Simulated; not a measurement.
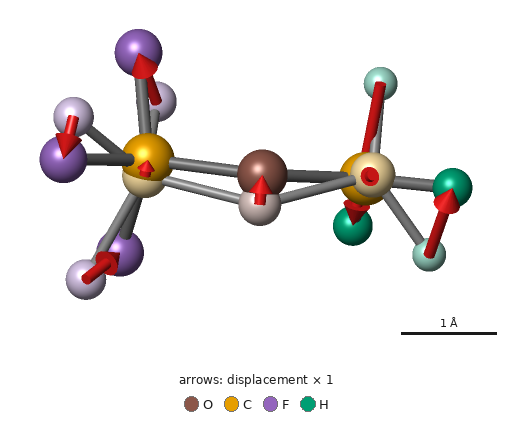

This is a relaxation of C₂H₂F₃O (multiplicity 2). The starting structure is drawn faded, the final one solid; red arrows show the displacements, at their true length. The two geometries are superimposed by the best rigid fit.

The picture is a ball-and-stick view, seen at a tilt.

The run was meant to prepare an end point of a later path (reaction) calculation, from a guessed geometry; whether the relaxed structure still is that end point isn't judged here.

These are results of UHF/6-31G*, not measurements. Set-up: collinear spin; force threshold 0.03 eV/Å; at most 50 steps.

> What happened in the run?

The largest move after the best rigid fit is that of an H atom, 1.66 Å. Largest moves by element: H 1.66 Å, F 0.70 Å, O 0.32 Å, C 0.21 Å. Near-neighbour distances that change, for instance: C–O 1.372 → 1.333 Å, C–F 1.310 → 1.305 Å. Bond angles that change, for instance: O–C–H 115.2° → 111.4°, C–O–C 121.7° → 117.9°. Among other motions, groups turn about C–O by about 75°, C–O by about 50°. After 16 accepted moves (18 points after the start) the energy has fallen by 4.77 kcal/mol. The largest force component goes from 1.2 to 0.0074 eV/Å. The line search rejected the trial steps at points 5, 13 of the run, counted from 0.

The run behind this (8 atoms in its input) took 25 s on 2 threads of Arm Neoverse V1, with a peak memory of 0.21 GiB. Launch command: `dft run input.yaml --threads 2 --pin off --max-ram 3072MiB --backend cpu --events-out ev --progress --plain --runs-dir out`. The host was shared, and the program was a development build.
